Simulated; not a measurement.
```xyz
4
charge -1, multiplicity 1
O    -0.6605   -1.2725   -0.5432
B     0.2247   -0.4560   -0.3895
Cl    3.6686    2.7200    0.2079
Cl    1.4467    0.6711   -0.1774
```

Describe the molecule in this file.

The species is BCl₂O⁻. Judged by distances it falls into 2 fragments: BClO, Cl. The point group is C∞v. All atoms lie on one line. Coordination: 1 B linear.

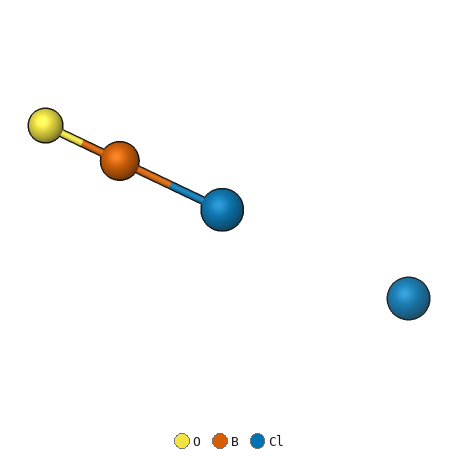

(Drawn from a calculation with the program.)

Timing: the r2SCAN-D4/def2-TZVPPD run behind this (4 atoms in its input) took 4.1 s of wall time on 2 threads of Arm Neoverse V2. The host was shared, and the program was a development build.
